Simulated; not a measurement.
# BSiH$_{3}$O: geometry relaxation

- system: BSiH$_{3}$O
- method: B3LYP/def2-SVP, RKS

Figures and captions count atoms from 1; the log counts them from 0 in places.

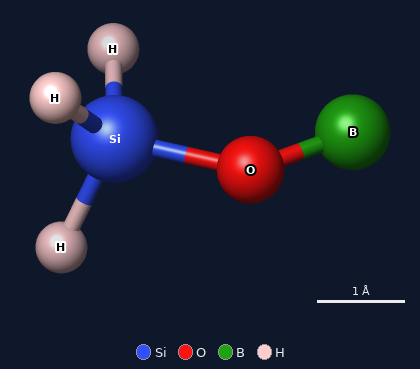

Fig. 1: The input geometry (ball-and-stick view, seen at a tilt).

### The input
```yaml
crystal:
  periodic: [false, false, false]
  atoms:
    - symbol: Si
      position_ang: [-0.573000, 0.775400, 0.374800]
    - symbol: O
      position_ang: [0.044900, -0.648400, -0.233600]
    - symbol: B
      position_ang: [1.256200, -1.042100, -0.596600]
    - symbol: H
      position_ang: [-1.201300, 0.456800, 1.676100]
    - symbol: H
      position_ang: [0.515600, 1.766600, 0.541200]
    - symbol: H
      position_ang: [-1.586300, 1.260400, -0.588400]
basis:
  gaussian: {orbitals: def2-SVP}
hamiltonian: {xc: {name: B3LYP}}
relax: {}
```

Launched with:
```bash
dft run job.yaml --threads 1 --pin off --max-ram 3480MiB --events-out events.jsonl --progress --plain --runs-dir runs
```

### Output
```
The last accepted step is kept in runs//last_step.txt (removed where the run ends without a failure and the disk answers)
Functional definition: B3LYP
  name "B3LYP"
  parameter a0 = 0.2
  parameter ax = 0.72
  parameter ac = 0.81
  exchange = (1 - a0 - ax)*slater_x + ax*b88_x + a0*exact_x
  correlation = (1 - ac)*vwn_rpa_c + ac*lyp_c
641 factors; integrals over basis functions are off by at most 3.2e-4 eV
mean field evaluation 1: about -10642.2850 eV, gradient 4.4e1 eV
mean field evaluation 2: about -10632.5206 eV, gradient 8.5e1 eV
mean field evaluation 4: about -10645.5730 eV, gradient 1.8e0 eV
mean field evaluation 8: about -10645.5820 eV, gradient 3.3e-2 eV
mean field -10645.58200010 eV, -391.2179226689 hartree, gradient 5.7e-6 eV, S^2 0.000000; 0 other end points of the search recorded, 0 dependent functions left out
the calculation of the forces begins
reference -10645.58222572 eV, -391.2179309604 hartree; 15, 15 occupied and 46, 46 virtual orbitals, 641 factors
relax step   1: F+E_penalty+E_count = -10645.58200010 eV  Δ(F+E_penalty+E_count) = +0.000e0 eV  max|allowed force component| = 2.101e0 eV/Å  Δτ_max = 0.0000 Å  (23 SCF iters, accepted)
these checks for a lower state are left out or cut short: starts, cluster_reference, orbital_swaps, neighbouring_geometries, increment
641 factors; integrals over basis functions are off by at most 2.8e-4 eV
mean field evaluation 16: about -10645.6214 eV, gradient 1.9e0 eV
mean field -10645.63188826 eV, -391.2197560249 hartree, gradient 1.3e-5 eV, S^2 0.000000; 0 other end points of the search recorded, 0 dependent functions left out
the calculation of the forces begins
reference -10645.63211382 eV, -391.2197643143 hartree; 15, 15 occupied and 46, 46 virtual orbitals, 641 factors
relax step   2: F+E_penalty+E_count = -10645.63188826 eV  Δ(F+E_penalty+E_count) = -4.989e-2 eV  max|allowed force component| = 1.114e0 eV/Å  Δτ_max = 0.0227 Å  (26 SCF iters, accepted)
these checks for a lower state are left out or cut short: starts, cluster_reference, orbital_swaps, neighbouring_geometries, increment
641 factors; integrals over basis functions are off by at most 2.4e-4 eV
mean field -10645.66359703 eV, -391.2209213008 hartree, gradient 1.8e-5 eV, S^2 0.000000; 0 other end points of the search recorded, 0 dependent functions left out
the calculation of the forces begins
reference -10645.66382277 eV, -391.2209295967 hartree; 15, 15 occupied and 46, 46 virtual orbitals, 641 factors
relax step   3: F+E_penalty+E_count = -10645.66359703 eV  Δ(F+E_penalty+E_count) = -3.171e-2 eV  max|allowed force component| = 2.785e-1 eV/Å  Δτ_max = 0.0421 Å  (25 SCF iters, accepted)
these checks for a lower state are left out or cut short: starts, cluster_reference, orbital_swaps, neighbouring_geometries, increment
641 factors; integrals over basis functions are off by at most 2.9e-4 eV
mean field evaluation 32: about -10645.6978 eV, gradient 4.5e-1 eV
mean field -10645.69879509 eV, -391.2222148056 hartree, gradient 1.1e-5 eV, S^2 0.000000; 0 other end points of the search recorded, 0 dependent functions left out
the calculation of the forces begins
reference -10645.69902158 eV, -391.2222231291 hartree; 15, 15 occupied and 46, 46 virtual orbitals, 641 factors
relax step   4: F+E_penalty+E_count = -10645.69879509 eV  Δ(F+E_penalty+E_count) = -3.520e-2 eV  max|allowed force component| = 1.660e-1 eV/Å  Δτ_max = 0.1205 Å  (25 SCF iters, accepted)
these checks for a lower state are left out or cut short: starts, cluster_reference, orbital_swaps, neighbouring_geometries, increment
641 factors; integrals over basis functions are off by at most 4.7e-4 eV
mean field -10645.64975678 eV, -391.2204126812 hartree, gradient 8.9e-5 eV, S^2 0.000000; 0 other end points of the search recorded, 0 dependent functions left out
the calculation of the forces begins
reference -10645.64998145 eV, -391.2204209374 hartree; 15, 15 occupied and 46, 46 virtual orbitals, 641 factors
relax step   5: F+E_penalty+E_count = -10645.64975678 eV  Δ(F+E_penalty+E_count) = +4.904e-2 eV  max|allowed force component| = 1.775e0 eV/Å  Δτ_max = 0.1969 Å  (26 SCF iters, rejected (line search))
these checks for a lower state are left out or cut short: starts, cluster_reference, orbital_swaps, neighbouring_geometries, increment
641 factors; integrals over basis functions are off by at most 3.3e-4 eV
mean field -10645.72048943 eV, -391.2230120579 hartree, gradient 7.8e-6 eV, S^2 0.000000; 0 other end points of the search recorded, 0 dependent functions left out
the calculation of the forces begins
reference -10645.72071403 eV, -391.2230203119 hartree; 15, 15 occupied and 46, 46 virtual orbitals, 641 factors
relax step   6: F+E_penalty+E_count = -10645.72048943 eV  Δ(F+E_penalty+E_count) = -2.169e-2 eV  max|allowed force component| = 9.299e-2 eV/Å  Δτ_max = 0.0983 Å  (25 SCF iters, accepted)
these checks for a lower state are left out or cut short: starts, cluster_reference, orbital_swaps, neighbouring_geometries, increment
641 factors; integrals over basis functions are off by at most 3.4e-4 eV
mean field -10645.73319834 eV, -391.2234791020 hartree, gradient 7.8e-6 eV, S^2 0.000000; 0 other end points of the search recorded, 0 dependent functions left out
the calculation of the forces begins
reference -10645.73342218 eV, -391.2234873278 hartree; 15, 15 occupied and 46, 46 virtual orbitals, 641 factors
relax step   7: F+E_penalty+E_count = -10645.73319834 eV  Δ(F+E_penalty+E_count) = -1.271e-2 eV  max|allowed force component| = 1.481e-1 eV/Å  Δτ_max = 0.1000 Å  (25 SCF iters, accepted)
these checks for a lower state are left out or cut short: starts, cluster_reference, orbital_swaps, neighbouring_geometries, increment
641 factors; integrals over basis functions are off by at most 3.1e-4 eV
mean field -10645.73605596 eV, -391.2235841176 hartree, gradient 2.1e-5 eV, S^2 0.000000; 0 other end points of the search recorded, 0 dependent functions left out
the calculation of the forces begins
reference -10645.73627961 eV, -391.2235923366 hartree; 15, 15 occupied and 46, 46 virtual orbitals, 641 factors
relax step   8: F+E_penalty+E_count = -10645.73605596 eV  Δ(F+E_penalty+E_count) = -2.858e-3 eV  max|allowed force component| = 6.836e-3 eV/Å  Δτ_max = 0.0534 Å  (25 SCF iters, accepted)
these checks for a lower state are left out or cut short: starts, cluster_reference, orbital_swaps, neighbouring_geometries, increment
641 factors; integrals over basis functions are off by at most 3.0e-4 eV
mean field evaluation 64: about -10645.7310 eV, gradient 1.1e0 eV
mean field -10645.73610966 eV, -391.2235860909 hartree, gradient 8.3e-5 eV, S^2 0.000000; 0 other end points of the search recorded, 0 dependent functions left out
the calculation of the forces begins
reference -10645.73633321 eV, -391.2235943061 hartree; 15, 15 occupied and 46, 46 virtual orbitals, 641 factors
relax step   9: F+E_penalty+E_count = -10645.73610966 eV  Δ(F+E_penalty+E_count) = -5.370e-5 eV  max|allowed force component| = 1.217e-2 eV/Å  Δτ_max = 0.0124 Å  (22 SCF iters, accepted)
these checks for a lower state are left out or cut short: starts, cluster_reference, orbital_swaps, neighbouring_geometries, increment
641 factors; integrals over basis functions are off by at most 3.0e-4 eV
mean field -10645.73613052 eV, -391.2235868575 hartree, gradient 4.1e-5 eV, S^2 0.000000; 0 other end points of the search recorded, 0 dependent functions left out
the calculation of the forces begins
reference -10645.73635407 eV, -391.2235950727 hartree; 15, 15 occupied and 46, 46 virtual orbitals, 641 factors
relax step  10: F+E_penalty+E_count = -10645.73613052 eV  Δ(F+E_penalty+E_count) = -2.086e-5 eV  max|allowed force component| = 5.247e-4 eV/Å  Δτ_max = 0.0020 Å  (17 SCF iters, accepted)
```

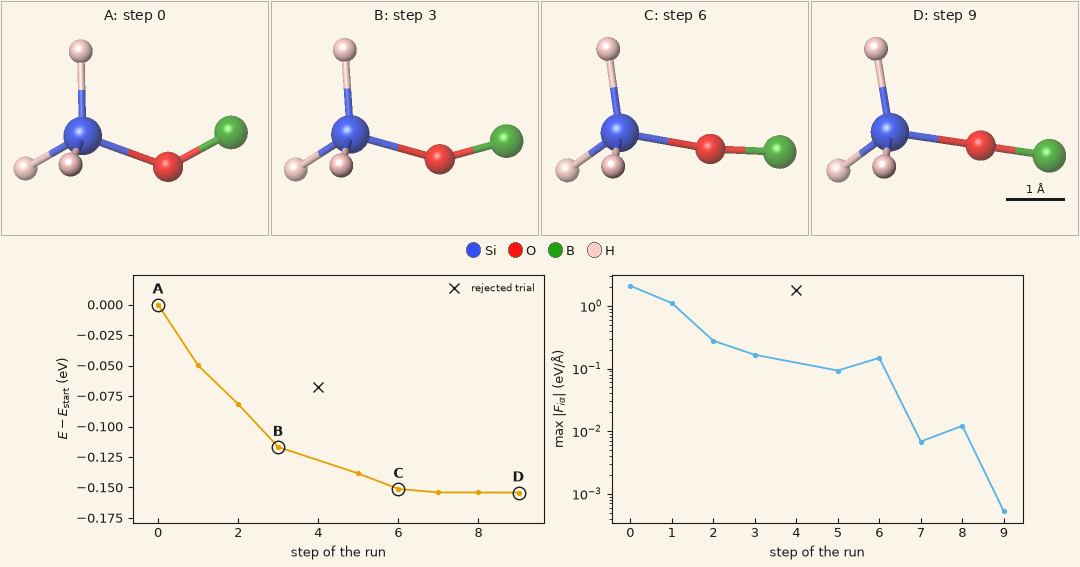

Fig. 2: Frames of the relaxation (ball-and-stick view, seen at a tilt) above the curves, on which the letters mark them (the first geometry is step 0 here and step 1 in the log).

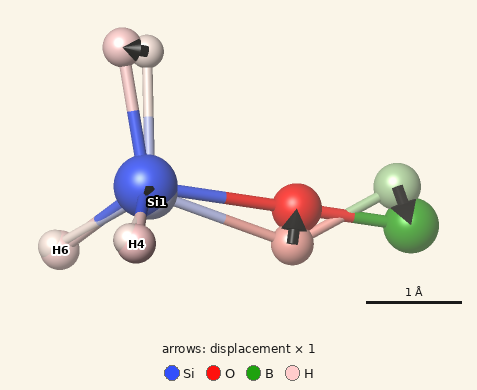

Fig. 3: Start (faint) and end (solid) with the displacements as black arrows, at true length (ball-and-stick view, seen at a tilt). The two geometries are laid on each other by the best rigid fit. The atom that moves furthest after the best rigid fit is B3 (0.43 Å). By element the largest moves are B 0.43 Å, O 0.38 Å, H 0.28 Å, Si 0.08 Å. Distances before and after: O2–B3 1.324 → 1.284 Å, Si1–O2 1.667 → 1.698 Å. Among the angles that change: Si1–O2–B3 133.9° → 180.0°, O2–Si1–H5 109.9° → 107.5°. Over 9 geometry steps the energy falls by 0.154 eV. The largest force component goes from 2.1 to 0.00052 eV/Å. The line search rejected the trial step at point 4 (counted from 0) and went back. (Atoms are counted from 1 in the order of the input.)

```
641 factors; integrals over basis functions are off by at most 3.0e-4 eV
mean field -10645.73613052 eV, -391.2235868575 hartree, gradient 4.1e-5 eV, S^2 0.000000; 1 other end points of the search recorded, 0 dependent functions left out
the calculation of the forces begins
reference -10645.73635407 eV, -391.2235950727 hartree; 15, 15 occupied and 46, 46 virtual orbitals, 641 factors
Total energy: -10645.73635407 eV, -391.2235950727 hartree
Atom 0 at    -0.558445     0.851354     0.398532 Å, force     0.000404    -0.000525    -0.000274 eV/Å
Atom 1 at     0.358502    -0.437052    -0.219254 Å, force    -0.000138     0.000120     0.000021 eV/Å
Atom 2 at     1.051673    -1.411703    -0.686643 Å, force     0.000073     0.000159     0.000078 eV/Å
Atom 3 at    -1.187661     0.385557     1.657607 Å, force    -0.000158     0.000173     0.000074 eV/Å
Atom 4 at     0.370234     1.980931     0.643041 Å, force    -0.000038    -0.000096    -0.000026 eV/Å
Atom 5 at    -1.578203     1.199612    -0.619783 Å, force    -0.000144     0.000168     0.000127 eV/Å
Dipole moment:    -0.471491     0.662743     0.317798 e Å
```

### Trajectory as extended XYZ (Å, eV, eV/Å), 10 frames, from step=1 to step=10
```
6
Properties=species:S:1:pos:R:3:forces:R:3 step=1 energy=-10645.58200
Si   -0.5730    0.7754    0.3748   -0.6598   1.0399   0.4860
O     0.0449   -0.6484   -0.2336    2.1009  -1.3279  -0.8545
B     1.2562   -1.0421   -0.5966   -1.3965   0.2135   0.3353
H    -1.2013    0.4568    1.6761   -0.0306  -0.0005   0.0737
H     0.5156    1.7666    0.5412    0.0368   0.0353   0.0064
H    -1.5863    1.2604   -0.5884   -0.0507   0.0397  -0.0468
6
Properties=species:S:1:pos:R:3:forces:R:3 step=2 energy=-10645.63189
Si   -0.5760    0.7795    0.3769   -0.4473   0.6648   0.3144
O     0.0661   -0.6539   -0.2397    1.1143  -0.6133  -0.4212
B     1.2524   -1.0607   -0.6024   -0.6793   0.0162   0.1327
H    -1.2042    0.4600    1.6815    0.0007  -0.0296  -0.0022
H     0.5080    1.7782    0.5467    0.0137  -0.0131  -0.0067
H    -1.5902    1.2656   -0.5895   -0.0020  -0.0249  -0.0169
6
Properties=species:S:1:pos:R:3:forces:R:3 step=3 energy=-10645.66360
Si   -0.5813    0.8026    0.3859   -0.1032  -0.0711  -0.0060
O     0.0968   -0.6457   -0.2427    0.0141   0.2785   0.0942
B     1.2420   -1.0998   -0.6141    0.0719  -0.1991  -0.0824
H    -1.2089    0.4512    1.6839    0.0197   0.0093  -0.0295
H     0.5039    1.8005    0.5556   -0.0310  -0.0095   0.0016
H    -1.5966    1.2598   -0.5951    0.0285  -0.0082   0.0221
6
Properties=species:S:1:pos:R:3:forces:R:3 step=4 energy=-10645.69880
Si   -0.5805    0.8216    0.3925   -0.0297  -0.0986  -0.0284
O     0.1651   -0.5834   -0.2330    0.0853   0.1660   0.0414
B     1.2092   -1.2108   -0.6474   -0.0302  -0.1037  -0.0299
H    -1.2061    0.4375    1.6789   -0.0171   0.0030   0.0132
H     0.4622    1.8567    0.5829    0.0122   0.0241   0.0065
H    -1.5938    1.2472   -0.6004   -0.0205   0.0093  -0.0027
6
Properties=species:S:1:pos:R:3:forces:R:3 step=5 energy=-10645.64976 accepted=F
Si   -0.5742    0.8514    0.4018    0.1260  -0.1518  -0.0724
O     0.2896   -0.4731   -0.2166    1.6488  -1.7222  -0.9161
B     1.1444   -1.3895   -0.6986   -1.6910   1.7752   0.9411
H    -1.2106    0.4137    1.6654   -0.0084   0.0154   0.0549
H     0.4039    1.9447    0.6245   -0.0516   0.0378   0.0221
H    -1.5971    1.2216   -0.6030   -0.0239   0.0455  -0.0296
6
Properties=species:S:1:pos:R:3:forces:R:3 step=6 energy=-10645.72049
Si   -0.5773    0.8332    0.3958    0.0338  -0.0028  -0.0066
O     0.2347   -0.5263   -0.2270    0.0930   0.0502  -0.0002
B     1.1654   -1.2963   -0.6680   -0.0627  -0.0413  -0.0025
H    -1.2045    0.4223    1.6733   -0.0146  -0.0068   0.0118
H     0.4313    1.9019    0.6043   -0.0313   0.0000   0.0055
H    -1.5934    1.2339   -0.6049   -0.0181   0.0006  -0.0080
6
Properties=species:S:1:pos:R:3:forces:R:3 step=7 energy=-10645.73320
Si   -0.5671    0.8450    0.3979    0.0114  -0.0057  -0.0039
O     0.3090   -0.4714   -0.2220    0.1481  -0.1076  -0.0651
B     1.1040   -1.3738   -0.6832   -0.1456   0.1191   0.0684
H    -1.1970    0.4026    1.6649   -0.0008  -0.0048  -0.0005
H     0.3943    1.9507    0.6281   -0.0122   0.0030   0.0031
H    -1.5869    1.2156   -0.6123   -0.0009  -0.0040  -0.0021
6
Properties=species:S:1:pos:R:3:forces:R:3 step=8 energy=-10645.73606
Si   -0.5602    0.8502    0.3985    0.0042  -0.0018  -0.0014
O     0.3503   -0.4428   -0.2196    0.0008   0.0068   0.0020
B     1.0608   -1.4052   -0.6862   -0.0026  -0.0056  -0.0014
H    -1.1896    0.3887    1.6589   -0.0005  -0.0022   0.0009
H     0.3745    1.9753    0.6403   -0.0010   0.0040   0.0016
H    -1.5799    1.2025   -0.6183   -0.0009  -0.0012  -0.0018
6
Properties=species:S:1:pos:R:3:forces:R:3 step=9 energy=-10645.73611
Si   -0.5576    0.8521    0.3987   -0.0111  -0.0093  -0.0014
O     0.3579   -0.4372   -0.2191    0.0122  -0.0032  -0.0034
B     1.0507   -1.4122   -0.6868   -0.0041   0.0065   0.0031
H    -1.1870    0.3847    1.6571    0.0001   0.0045   0.0022
H     0.3696    1.9827    0.6438    0.0031  -0.0032  -0.0016
H    -1.5775    1.1987   -0.6201   -0.0001   0.0047   0.0011
6
Properties=species:S:1:pos:R:3:forces:R:3 step=10 energy=-10645.73613
Si   -0.5584    0.8514    0.3985    0.0004  -0.0005  -0.0003
O     0.3585   -0.4371   -0.2193   -0.0001   0.0001   0.0000
B     1.0517   -1.4117   -0.6866    0.0001   0.0002   0.0001
H    -1.1877    0.3856    1.6576   -0.0002   0.0002   0.0001
H     0.3702    1.9809    0.6430    0.0000  -0.0001   0.0000
H    -1.5782    1.1996   -0.6198   -0.0001   0.0002   0.0001
```

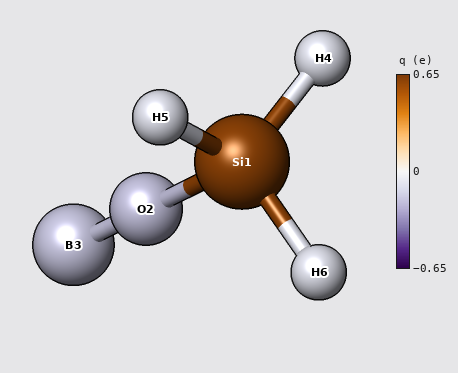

Fig. 4: Mulliken charges, as the colour of each atom (ball-and-stick view, seen at a tilt; atoms are numbered from 1 in the order of the input). By element: Si +0.61, O −0.19, B −0.18 and H −0.08 e.

### Results in brief

| quantity | value |
| --- | --- |
| outcome | converged |
| total energy | −391.223595 hartree |
| basis functions | 61 |
| largest force | 0.001 eV/Å |
| SCF solution under orbital rotations | stable |
| dipole moment | 4.19 D |
| hardware | 1 thread of Arm Neoverse V2, 24 GiB of memory available, shared host |
| wall time | 15 s |
| peak memory | 0.13 GiB |
